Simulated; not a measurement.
# Simulated STM of Ir(533)

Aim: Tersoff-Hamann images and vacuum spectra of Ir(533).

Calculated with an electronic-structure code; plane-wave DFT, LDA, built-in PAW, in the first sound run; inputs show where later runs differ.

### Step 1. The structure

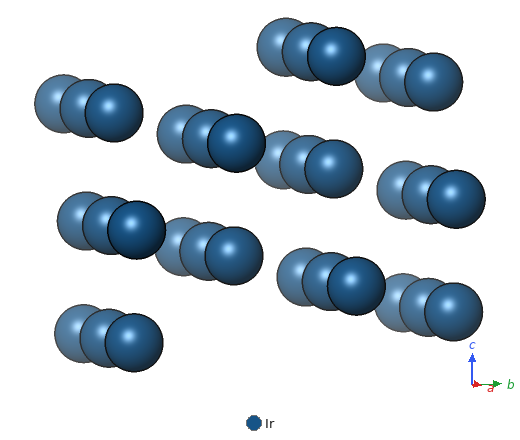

Start, viewed from the side, with the c axis up; iridium blue. 3×1×1 cells are drawn.

The cell holds 11 atoms: 11 Ir. Cell: a = 2.715 Å, b = 9.006 Å, c = 22.856 Å, α = 90.0°, β = 90.0°, γ = 98.7°. Vacuum lies along c.

### Step 2. Relaxation

The structure is relaxed first, because levels and dipoles at a surface follow the positions of the outer atoms.

File input.yaml:

```yaml
crystal:
  lattice:
    - [2.71529004, 0.0, 0.0]
    - [-1.35764502, 8.90267376, 0.0]
    - [0.0, 0.0, 22.8559451008]
  atoms:
    - { symbol: Ir, position: [0.11627907, 0.23255814, 0.371894488] }
    - { symbol: Ir, position: [0.48837209, 0.97674419, 0.3975155904] }
    - { symbol: Ir, position: [0.86046512, 0.72093023, 0.4231366928] }
    - { symbol: Ir, position: [0.23255814, 0.46511628, 0.4487577952] }
    - { symbol: Ir, position: [0.60465116, 0.20930233, 0.4743788976] }
    - { symbol: Ir, position: [0.97674419, 0.95348837, 0.5] }
    - { symbol: Ir, position: [0.34883721, 0.69767442, 0.5256211024] }
    - { symbol: Ir, position: [0.72093023, 0.44186047, 0.5512422048] }
    - { symbol: Ir, position: [0.09302326, 0.18604651, 0.5768633072] }
    - { symbol: Ir, position: [0.46511628, 0.93023256, 0.6024844096] }
    - { symbol: Ir, position: [0.8372093, 0.6744186, 0.628105512] }
kpoints:
  mp_grid: { grid: [10, 3, 1] }
hamiltonian:
  xc: lda
scf:
  occupations: { method: fermi_dirac, width: 0.1 }
  convergence: { dr2_threshold: 1.0e-08 }
efield:
  axis: 3
  dipole_correction: true
  ramp_position: 0.97
  ramp_width: 0.06
relax:
  f_tol: 0.015
  max_steps: 90
  constraints: [{ sites: [0, 1, 2] }]
output:
  write_potential: true
  write_density: true
  volumetric_format: npy
```

Started as:

```bash
$ dft run input.yaml --threads 4 --pin off --max-ram 6144MiB --backend cpu --events-out ev --progress --plain --runs-dir out
```

Numbers of over 12 decimals in the logs are rounded to 6 here.

The log of the run:

```text
Warning: crystal.symmetry: narrowed to the stabiliser of the k-point mesh — unitary ops 2 → 1; excluded 1 operation that carries a point of the 10×3×1 mesh (shift [0, 0, 0]) off the mesh (the run samples exactly the mesh kpoints.mp_grid names, as under crystal.symmetry.detect: false, and its converged state has the mesh's symmetry, not the crystal's; ε∞, the Born charges and the force constants of a linear response (`dielectric:` by the response, `phonons.method: dfpt`) are averaged over those of the crystal's operations that the state keeps within a tolerance, where `mesh_tensors`, `unaveraged_element` or `gamma_mean_max_change_ev_ang2` stands beside them; [rest of the remark cut]
Engine: dft, aarch64-unknown-linux-gnu
Pseudopotentials: kind: paw
Pseudopotential: Ir, paw, valence charge 17, recommended cutoff 420 eV (normal), Ir.paw
Functional definition: SPW92
  exchange = slater_x
  correlation = pw_c
Crystal: 11 atoms, lattice volume = 552.505 Å³
Basis set: ecut = 420 eV, 10849 PW (Γ)
Bands: 113, of which v1, the nominal top of the filled ones, is band 94 counted from 1 (93 counted from 0)
Symmetry: 1 space group operations
k-points: 16 of 30 (time reversal used)
Non-local potential: Ir, projectors of the file, l = 0: 3, l = 1: 2, l = 2: 2, l = 3: 1
PAW form: soft (Blöchl's): semilocal exchange-correlation on the pseudo side does not see the compensation charge
PAW frozen core: Ir, regenerated for the run's functional, and the local potential with it (the file was generated under x = pbe(κ = 0.804, μ = 0.219515), c = pbe(β = 0.066725))
PAW one-centre angular grid: Ir, 590 points (default); XC on 64 Gauss nodes
Initial density: superposition of atomic densities (neutral atoms: chi_scale 0, normalization atom), corrected by the library's trained network
Initial wavefunctions: pseudopotential atomic-orbital guess
Functional: x = slater, c = lda
SCF iter   1: F=—  HF=-128286.937656 eV  |F-HF|=—  |Δ(HF+E_count)|=         —  Δρ=6.11e-3  dr2=1.20e-1  ethr=1.77e-3  p=-0.000 e·Å  D=-6.41e-10 V/Å  ΔV_dip=0.00 eV  dr2_dipole=9.39e-10  V_vac-E_F(+/−)=5.38/5.38 eV  ⟨swp⟩=8.5  Hψ=8248  notcnv=0  defer=18
efield: sawtooth ramp at fractional position 0.9700 (set: `efield.ramp_position`, or a place that a band, a saddle search or an elastic batch's reference lends), width 0.0600; the density the first Hamiltonian is built on has a dipole p = -0.000 e·Å; the dipole correction subtracts the counter field D = -6.41e-10 V/Å, which shifts the + side's vacuum level by +0.00 eV against the − side's; the planar-averaged density in the ramp window peaks in size at 7.7e-6 e/Å³
preconditioner: auto → LDOS  [metal: Δε(μ)=0.001 eV  Ē_g=5.827 eV  σ=0.100 eV  W_gap=0.00  n_scr=86 (ndim 8)  ℏωp=15.7 eV  f_vac=0.635  D(μ)=16.47/eV (n_scr^D=90)  β→1.0]
SCF iter   2: F=—  HF=-128286.933966 eV  |F-HF|=—  |Δ(HF+E_count)|=   3.69e-3  Δρ=2.85e-3  dr2=5.21e-2  ethr=6.43e-5  p=0.000 e·Å  D=6.74e-6 V/Å  ΔV_dip=-0.00 eV  dr2_dipole=3.78e-10  V_vac-E_F(+/−)=5.58/5.58 eV  ⟨swp⟩=3.4  Hψ=4568  notcnv=0  defer=33
SCF iter   3: F=—  HF=-128286.922211 eV  |F-HF|=—  |Δ(HF+E_count)|=   1.18e-2  Δρ=8.76e-4  dr2=6.70e-3  ethr=2.79e-5  p=-0.000 e·Å  D=-2.40e-6 V/Å  ΔV_dip=0.00 eV  dr2_dipole=1.37e-10  V_vac-E_F(+/−)=5.60/5.60 eV  ⟨swp⟩=2.4  Hψ=3183  notcnv=0  defer=33
SCF iter   4: F=—  HF=-128286.920832 eV  |F-HF|=—  |Δ(HF+E_count)|=   1.38e-3  Δρ=3.21e-4  dr2=9.08e-4  ethr=3.58e-6  p=0.000 e·Å  D=5.30e-7 V/Å  ΔV_dip=-0.00 eV  dr2_dipole=3.23e-9  V_vac-E_F(+/−)=5.63/5.63 eV  ⟨swp⟩=2.9  Hψ=3393  notcnv=0  defer=33
SCF iter   5: F=—  HF=-128286.920667 eV  |F-HF|=—  |Δ(HF+E_count)|=   1.65e-4  Δρ=7.64e-5  dr2=9.04e-5  ethr=4.85e-7  p=0.000 e·Å  D=5.34e-8 V/Å  ΔV_dip=-0.00 eV  dr2_dipole=5.43e-10  V_vac-E_F(+/−)=5.64/5.64 eV  ⟨swp⟩=2.1  Hψ=2708  notcnv=0  defer=33
SCF iter   6: F=—  HF=-128286.920676 eV  |F-HF|=—  |Δ(HF+E_count)|=   8.77e-6  Δρ=3.85e-5  dr2=1.46e-5  ethr=4.83e-8  p=-0.000 e·Å  D=-4.75e-7 V/Å  ΔV_dip=0.00 eV  dr2_dipole=5.79e-11  V_vac-E_F(+/−)=5.65/5.65 eV  ⟨swp⟩=2.3  Hψ=2806  notcnv=0  defer=33
SCF iter   7: F=—  HF=-128286.920761 eV  |F-HF|=—  |Δ(HF+E_count)|=   8.52e-5  Δρ=1.11e-5  dr2=1.59e-6  ethr=7.83e-9  p=0.000 e·Å  D=3.09e-7 V/Å  ΔV_dip=-0.00 eV  dr2_dipole=1.63e-11  V_vac-E_F(+/−)=5.65/5.65 eV  ⟨swp⟩=2.7  Hψ=3187  notcnv=0  defer=32
SCF iter   8: F=—  HF=-128286.920762 eV  |F-HF|=—  |Δ(HF+E_count)|=   7.05e-7  Δρ=4.02e-6  dr2=2.09e-7  ethr=8.49e-10  p=-0.000 e·Å  D=-2.24e-7 V/Å  ΔV_dip=0.00 eV  dr2_dipole=2.03e-13  V_vac-E_F(+/−)=5.65/5.65 eV  ⟨swp⟩=2.5  Hψ=2982  notcnv=0  defer=32
SCF iter   9: F=—  HF=-128286.920762 eV  |F-HF|=—  |Δ(HF+E_count)|=   9.54e-8  Δρ=1.28e-6  dr2=1.41e-8  ethr=1.12e-10  p=0.000 e·Å  D=7.55e-8 V/Å  ΔV_dip=-0.00 eV  dr2_dipole=1.55e-13  V_vac-E_F(+/−)=5.65/5.65 eV  ⟨swp⟩=2.2  Hψ=2564  notcnv=0  defer=30
SCF iter  10: F=-128286.920762 eV  HF=-128286.920762 eV  |F-HF|=5.82e-10  |Δ(HF+E_count)|=   1.85e-8  Δρ=5.02e-7  dr2=2.10e-9  ethr=5.35e-12  p=-0.000 e·Å  D=-9.10e-8 V/Å  ΔV_dip=0.00 eV  dr2_dipole=1.12e-14  V_vac-E_F(+/−)=5.65/5.65 eV  ⟨swp⟩=10.0  Hψ=12635  notcnv=0
SCF 1 converged in 10 iterations: F = -128286.920762 eV  dr2 = 2.10e-9
  greatest PAW one-centre occupation: 1.000 electrons in one spin orbital (limit 2), on the Ir atom at site 6 (counted from 0), in its partial waves of l = 0
relax step   1: F+E_penalty+E_count = -128286.92076185 eV  Δ(F+E_penalty+E_count) = +0.000e0 eV  max|allowed force component| = 1.975e0 eV/Å  Δτ_max = 0.0000 Å  (10 SCF iters, accepted)
Initial density: handed on by an earlier stage of this run
Initial wavefunctions: those handed on with the density
iter 1 solved again at ethr=1.46e-3 eV; its pass at ethr=3.10e-3 eV (dr2=2.74e0 eV) is discarded
SCF iter   1: F=—  HF=-128287.456731 eV  |F-HF|=—  |Δ(HF+E_count)|=         —  Δρ=9.01e-3  dr2=2.19e0  ethr=1.46e-3  p=0.000 e·Å  D=6.76e-8 V/Å  ΔV_dip=-0.00 eV  dr2_dipole=5.56e-1  V_vac-E_F(+/−)=5.61/5.61 eV  ⟨swp⟩=1.6  Hψ=6022  notcnv=0  defer=38
efield: sawtooth ramp at fractional position 0.9700 (set: `efield.ramp_position`, or a place that a band, a saddle search or an elastic batch's reference lends), width 0.0600; the density the first Hamiltonian is built on has a dipole p = 0.000 e·Å; the dipole correction subtracts the counter field D = 6.76e-8 V/Å, which shifts the + side's vacuum level by -0.00 eV against the − side's; the planar-averaged density in the ramp window peaks in size at 2.5e-6 e/Å³
[...]
SCF iter  10: F=—  HF=-128287.490295 eV  |F-HF|=—  |Δ(HF+E_count)|=   4.66e-8  Δρ=7.91e-7  dr2=1.01e-8  ethr=5.35e-12  p=-0.007 e·Å  D=-2.32e-3 V/Å  ΔV_dip=0.05 eV  dr2_dipole=1.67e-11  V_vac-E_F(+/−)=5.59/5.53 eV  ⟨swp⟩=11.0  Hψ=13467  notcnv=0
SCF iter  11: F=-128287.490295 eV  HF=-128287.490295 eV  |F-HF|=2.47e-10  |Δ(HF+E_count)|=   1.08e-8  Δρ=3.64e-7  dr2=1.79e-9  ethr=5.35e-12  p=-0.007 e·Å  D=-2.33e-3 V/Å  ΔV_dip=0.05 eV  dr2_dipole=2.96e-11  V_vac-E_F(+/−)=5.59/5.53 eV  ⟨swp⟩=9.3  Hψ=11792  notcnv=0
SCF 3 converged in 11 iterations: F = -128287.490295 eV  dr2 = 1.79e-9
relax step   3: F+E_penalty+E_count = -128287.49029453 eV  Δ(F+E_penalty+E_count) = -1.295e-1 eV  max|allowed force component| = 3.619e-1 eV/Å  Δτ_max = 0.2000 Å  (11 SCF iters, accepted)
[...]
relax step   4: F+E_penalty+E_count = -128287.52504123 eV  Δ(F+E_penalty+E_count) = -3.475e-2 eV  max|allowed force component| = 5.904e-2 eV/Å  Δτ_max = 0.0619 Å  (9 SCF iters, accepted)
[...]
relax step   5: F+E_penalty+E_count = -128287.52527614 eV  Δ(F+E_penalty+E_count) = -2.349e-4 eV  max|allowed force component| = 3.375e-2 eV/Å  Δτ_max = 0.0077 Å  (7 SCF iters, accepted)
SCF iter   1: F=—  HF=-128287.525334 eV  |F-HF|=—  |Δ(HF+E_count)|=         —  Δρ=1.49e-4  dr2=1.72e-4  ethr=7.24e-7  p=-0.005 e·Å  D=-1.74e-3 V/Å  ΔV_dip=0.04 eV  dr2_dipole=7.49e-8  V_vac-E_F(+/−)=5.59/5.55 eV  ⟨swp⟩=2.2  Hψ=3029  notcnv=0  defer=38
efield: sawtooth ramp at fractional position 0.9700 (set: `efield.ramp_position`, or a place that a band, a saddle search or an elastic batch's reference lends), width 0.0600; the density the first Hamiltonian is built on has a dipole p = -0.005 e·Å; the dipole correction subtracts the counter field D = -1.74e-3 V/Å, which shifts the + side's vacuum level by +0.04 eV against the − side's; the planar-averaged density in the ramp window peaks in size at 2.3e-7 e/Å³
preconditioner: auto → LDOS  [metal: Δε(μ)=0.011 eV  Ē_g=6.130 eV  σ=0.100 eV  W_gap=0.03  n_scr=86 (ndim 8)  ℏωp=15.7 eV  f_vac=0.645  D(μ)=14.59/eV (n_scr^D=76)  β→1.0]
SCF iter   2: F=—  HF=-128287.525312 eV  |F-HF|=—  |Δ(HF+E_count)|=   2.19e-5  Δρ=6.39e-5  dr2=3.78e-5  ethr=9.20e-8  p=-0.005 e·Å  D=-1.73e-3 V/Å  ΔV_dip=0.04 eV  dr2_dipole=1.94e-7  V_vac-E_F(+/−)=5.59/5.55 eV  ⟨swp⟩=3.3  Hψ=4061  notcnv=0  defer=38
SCF iter   3: F=—  HF=-128287.525304 eV  |F-HF|=—  |Δ(HF+E_count)|=   8.54e-6  Δρ=2.87e-5  dr2=1.09e-5  ethr=2.02e-8  p=-0.005 e·Å  D=-1.73e-3 V/Å  ΔV_dip=0.04 eV  dr2_dipole=2.32e-8  V_vac-E_F(+/−)=5.59/5.55 eV  ⟨swp⟩=2.0  Hψ=3042  notcnv=0  defer=38
SCF iter   4: F=—  HF=-128287.525365 eV  |F-HF|=—  |Δ(HF+E_count)|=   6.16e-5  Δρ=7.95e-6  dr2=6.70e-7  ethr=5.84e-9  p=-0.005 e·Å  D=-1.73e-3 V/Å  ΔV_dip=0.04 eV  dr2_dipole=7.82e-9  V_vac-E_F(+/−)=5.59/5.55 eV  ⟨swp⟩=3.6  Hψ=3812  notcnv=0  defer=38
SCF iter   5: F=—  HF=-128287.525365 eV  |F-HF|=—  |Δ(HF+E_count)|=   1.12e-7  Δρ=1.94e-6  dr2=5.07e-8  ethr=3.58e-10  p=-0.005 e·Å  D=-1.73e-3 V/Å  ΔV_dip=0.04 eV  dr2_dipole=2.55e-10  V_vac-E_F(+/−)=5.59/5.55 eV  ⟨swp⟩=2.6  Hψ=3211  notcnv=0  defer=38
SCF iter   6: F=-128287.525365 eV  HF=-128287.525365 eV  |F-HF|=4.70e-9  |Δ(HF+E_count)|=   6.49e-8  Δρ=8.20e-7  dr2=6.54e-9  ethr=5.35e-12  p=-0.005 e·Å  D=-1.72e-3 V/Å  ΔV_dip=0.04 eV  dr2_dipole=5.03e-13  V_vac-E_F(+/−)=5.59/5.55 eV  ⟨swp⟩=11.0  Hψ=13562  notcnv=0
SCF 6 converged in 6 iterations: F = -128287.525365 eV  dr2 = 6.54e-9
relax step   6: F+E_penalty+E_count = -128287.52536536 eV  Δ(F+E_penalty+E_count) = -8.922e-5 eV  max|allowed force component| = 4.812e-3 eV/Å  Δτ_max = 0.0030 Å  (6 SCF iters, accepted)
NSCF: frozen V_eff on 16 k-points
the band table was solved once a step of the walk had ended and its energy, with any forces and stress, was formed, with the checks that follow a solve (9166 applications of the Hamiltonian). They found nothing against the state; the energy, forces and stress were not computed again (output.eigenvalues in the input reference)
WARN: The output density's exchange-correlation potential varies sharply where the density is thin. Do not read a vacuum level from v_tot or v_xc, or from such a field of the output density. On a cell that repeats whose density bears no net charge and no dipole along the vacuum's axis use v_es (v_loc + v_h of the components); under efield.dipole_correction with no amplitude use v_es + v_field, which holds any externa [...]
SCF converged after 6 iterations
Free energy (F): -128287.525365 eV
Harris-Foulkes:  -128287.525365 eV  (|F-HF|=4.70e-9)
Internal energy: -128287.046553 eV  (E = F + TS)
E sigma→0 (E₀):  -128287.285959 eV
Entropy (-TS):   -0.478813 eV (-43.528 meV/atom)
Fermi energy:    3.143041 eV
Dipole field:    D = -0.001724 V/Å  (p = -0.005263 e·Å, saw-weighted, corrected)
Work function:   Φ+ = 5.5906 eV   Φ− = 5.5512 eV
Levels:          The Fermi level and band energies are counted from a zero that moves with the ramp; work functions are not
--- Per-component energies (eV) ---
  E_band       = -5080.006489
  E_kinetic    = 6844.843227
  E_local      = -277198.638590  (includes V_loc(G=0)·N_el)
  E_nonlocal   = 884.966948
  E_hartree    = 135146.993724
  E_xc         = -2918.055395
  E_vxc        = -3282.307578  (∫ρ·V_xc dr)
  E_paw        = -98487.362978  (= ΣΔE_a)
  E_vpaw       = -2622.808096  (= ΣTr[D̂ρ^β])
  E_aug_tail   = 0.000523  (compensation charges beyond the density's cutoff)
  E_efield     = 0.000005  (sawtooth field / dipole correction)
  E_vefield    = -0.037649  (∫n·V_field dr)
  E_ewald      = 107435.678360
  E_core_change = 4.527624  (= ΣΔE_core)
  E_smearing   = -0.478813  (= −TS)
  E_closure    = 0.000000  (closes the sum)
  Σ components = -128287.525365   (vs F -128287.525365, Δ=0.00e0)
--- Forces (eV/Å), atoms counted from 1 ---
  atom   1  Ir     0.00105473    -0.78779744     0.72671826
  atom   2  Ir    -0.00204168     0.24279785    -0.30982420
  atom   3  Ir     0.00078331     0.54584524    -0.41674266
  atom   4  Ir     0.00001862     0.00100686    -0.00078184
  atom   5  Ir     0.00021146    -0.00005673    -0.00082485
  atom   6  Ir     0.00031287     0.00160720    -0.00165313
  atom   7  Ir    -0.00005242    -0.00436028     0.00280404
  atom   8  Ir    -0.00003906    -0.00014321    -0.00056522
  atom   9  Ir    -0.00007897    -0.00027052     0.00360255
  atom  10  Ir    -0.00011956    -0.00008458     0.00197128
  atom  11  Ir    -0.00004706     0.00144906    -0.00481185
  max |Σ_I F_I| component: 1.08e-4 eV/Å
--- Band table (eV; the first three rows and the last of 16) ---
  k-point 0: bands = [... 90 lower, 2.3649, 2.4280, 2.5344, 2.6761, 2.9503, 2.9993, 3.1868, 3.3239, ... 15 higher]
  k-point 1: bands = [... 90 lower, 2.3196, 2.6249, 2.6603, 2.7406, 2.8783, 3.1703, 3.2126, 3.3747, ... 15 higher]
  k-point 2: bands = [... 90 lower, 2.1798, 2.4815, 2.5547, 2.8602, 2.9090, 3.0717, 3.1525, 3.3539, ... 15 higher]
  k-point 15: bands = [... 90 lower, 3.5891, 3.6868, 3.7548, 3.8007, 4.0208, 4.1904, 4.3203, 4.4395, ... 15 higher]
--- Relaxed structure (6 steps of the walk, 6 accepted, 0 SCFs on fresh bases) ---
  F+E_penalty+E_count = -128287.52536536 eV   max|allowed force component| = 4.812e-3 eV/Å
  atoms:
    - { symbol: Ir, position: [0.11627907, 0.23255814, 0.371894] }
    - { symbol: Ir, position: [0.488372095, 0.97674419, 0.397516] }
    - { symbol: Ir, position: [0.860465115, 0.72093023, 0.4231366928] }
    - { symbol: Ir, position: [0.234508, 0.468766, 0.443912] }
    - { symbol: Ir, position: [0.608563, 0.217047, 0.468903] }
    - { symbol: Ir, position: [0.978135, 0.956171, 0.495078] }
    - { symbol: Ir, position: [0.346865, 0.694025, 0.520478] }
    - { symbol: Ir, position: [0.721391, 0.442927, 0.546391] }
    - { symbol: Ir, position: [0.094123, 0.188390, 0.567328] }
    - { symbol: Ir, position: [0.468829, 0.937080, 0.593274] }
    - { symbol: Ir, position: [0.846408, 0.692801, 0.615865] }
```

Wall time 5.5 min (4 threads of Arm Neoverse N1, shared host); peak memory 1.7 GiB.

Step by step:

```csv
step,energy less that of the first step (eV),largest force component (eV/Å)
1,0.0000,1.9753
2,-0.4401,0.7701
3,-0.5695,0.3619
4,-0.6043,0.0590
5,-0.6045,0.0337
6,-0.6046,0.0048
```

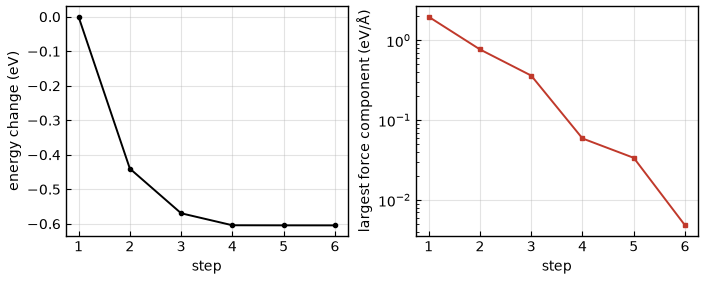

Energy and largest force along the relaxation.

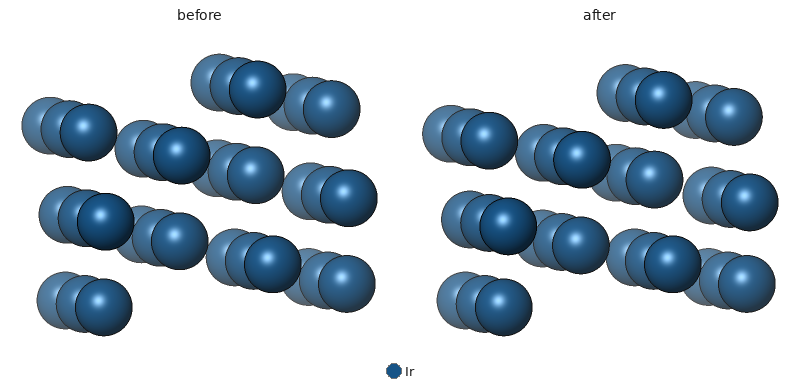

The structure before and after the relaxation, drawn at the same scale.

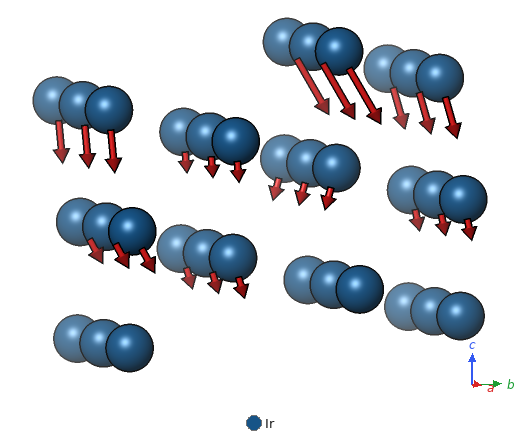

Displacements in the relaxation, exaggerated; the longest in the cell stands for 0.32 Å. 3×1×1 cells are drawn.

The atoms that moved most (Å):

```csv
atom,dx,dy,dz,length
Ir11,0.000,0.164,-0.280,0.324
Ir10,0.001,0.061,-0.211,0.219
Ir9,0.000,0.021,-0.218,0.219
Ir5,0.000,0.069,-0.125,0.143
Ir7,0.000,-0.032,-0.118,0.122
Ir4,0.000,0.032,-0.111,0.115
Ir6,0.000,0.024,-0.113,0.115
Ir8,0.000,0.009,-0.111,0.111
```

Numbers from this step:

```yaml
energy_at_zero_smearing: -128287.2860 eV
work_function_upper_face: 5.591 eV
work_function_lower_face: 5.551 eV
dipole_along_the_normal: -0.005263 e·Å
step_between_the_vacuum_levels: 0.03940 eV
```

The relaxation took 6 steps and lowered the energy by 0.60 eV; the largest force on the free atoms ends at 0.0048 eV/Å.

The work function of the upper face is 5.59 eV.

(Part 1 of 2 ends here.)

[Logs are printed without paths, hosts, clocks, repeated set-up lines and the standing remarks that a program may print on its own settings, such as how far it seeks lower states.]

[Hosts, paths, dates, database ids (printed as entryN), source tags and the programs' standing remarks are cut or masked in the printed files.]
